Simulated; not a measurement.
```sh
dft run in.yaml --threads 2 --pin off --events-out ev --progress --plain --max-ram 4352MiB
```

```yaml
crystal:
  periodic: [false, false, false]
  atoms:
    - {symbol: B, position_ang: [-0.328536, 1.347508, -0.218692]}
    - {symbol: C, position_ang: [0.590337, 0.188447, -0.478562]}
    - {symbol: Si, position_ang: [0.019555, -1.174501, 0.376052]}
    - {symbol: Cl, position_ang: [0.860631, -3.021594, 0.410695]}
    - {symbol: H, position_ang: [-0.144283, 2.428614, -0.701432]}
    - {symbol: H, position_ang: [-1.286836, 1.202485, 0.496961]}
    - {symbol: H, position_ang: [1.475511, 0.205120, -1.102054]}
    - {symbol: H, position_ang: [-1.186380, -1.176081, 1.217032]}
basis:
  gaussian: {orbitals: def2-TZVPP}
hamiltonian: {xc: pbe, dispersion: d4}
```

Describe the molecule in this file.

The molecule is CH₄BClSi. This geometry has Cs symmetry. All atoms lie on one plane. Coordination: 1 B trigonal planar; 1 C trigonal planar; 1 Si trigonal planar.

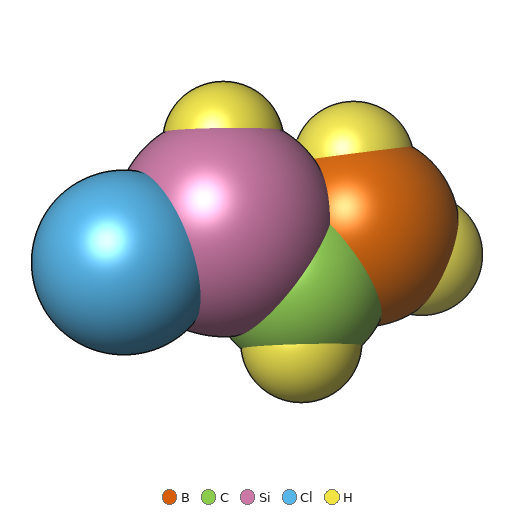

Run time: the PBE-D4/def2-TZVPP run behind this (8 atoms in its input) needed 2.6 s of wall time on 2 threads of Arm Neoverse V1. The host was shared, so the time is rough. The program was a development build.
